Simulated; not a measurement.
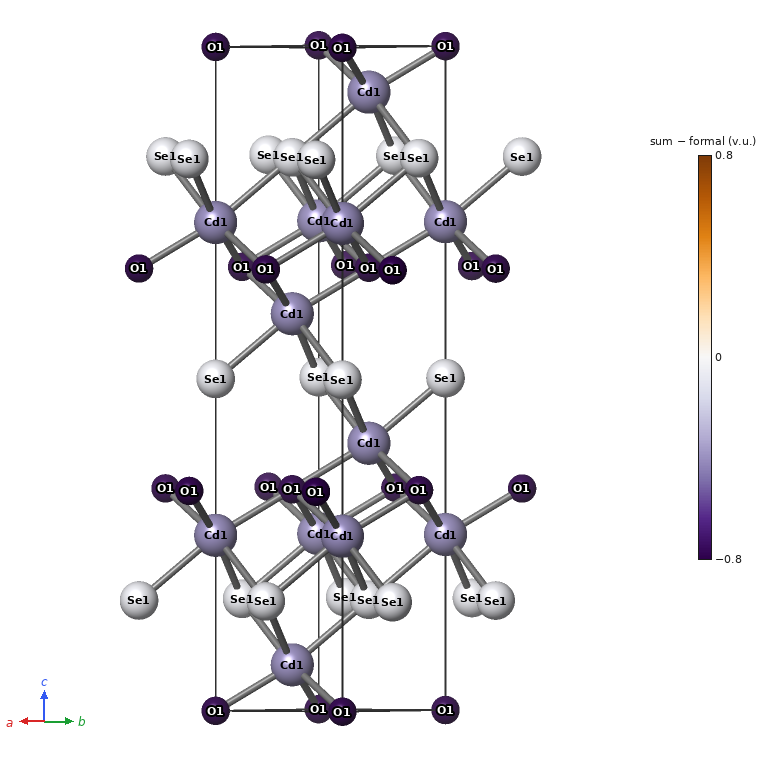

Atoms of Cd2SeO (R-3m) coloured by their computed bond-valence sum less the size of their formal valence (view from a free direction).

Bond valence s = exp((R0 − d)/b), R0 fitted to published crystal structures with b = 0.37 Å, summed over all anions within 5 Å; R0 in Å: Cd2+–O 1.893; Cd2+–Se 2.372.

The cell is taken from the end point of a relaxation with DFT, PBE, plane waves, PAW; the starting structure was generated, so it need not be a known form of this composition.

```xyz
12
Lattice="3.7155 0.0000 0.0000 -1.8578 3.2177 0.0000 0.0000 0.0000 18.3018" Properties=species:S:1:pos:R:3 pbc="T T T"
O     0.0000    0.0000    0.0000
Se    1.8578    1.0726   15.2515
Cd    0.0000    2.1452   17.0404
Cd    0.0000    0.0000   13.4626
O     1.8578    1.0726    6.1006
Se    0.0000    2.1452    3.0503
Cd    0.0000    0.0000    4.8392
Cd    1.8578    1.0726    1.2614
O     0.0000    2.1452   12.2012
Se    0.0000    0.0000    9.1509
Cd    1.8578    1.0726   10.9398
Cd    0.0000    2.1452    7.3620
```

Site labels: O1 at 0.000, 0.000, 0.000; Se1 at 0.667, 0.333, 0.833; Cd1 at 0.333, 0.667, 0.931.

### Which site departs most from its formal valence?

O1, whose sum is 1.21 against 2: by this sum it is underbonded.

### Give the sums of all sites.

| site | x, y, z | formal valence | bond-valence sum | difference |
| --- | --- | --- | --- | --- |
| O1 | 0.000, 0.000, 0.000 | −2 | 1.21 | -0.79 |
| Se1 | 0.667, 0.333, 0.833 | −2 | 1.95 | -0.05 |
| Cd1 | 0.333, 0.667, 0.931 | +2 | 1.58 | -0.42 |

### Is the structure strained by this measure?

The global instability index (root mean square of the differences over all atoms) is 0.50 v.u.: above 0.2, which by the usual rule of thumb marks a strained structure, or a parameter that doesn't suit the bond. Cells relaxed with PBE tend to have slightly long bonds, which would lower such sums; a cell held at other lengths needn't follow.

The PBE relaxation behind this (4 atoms in its input) took 36 s on 2 threads (processor not recorded). The program was a development build.
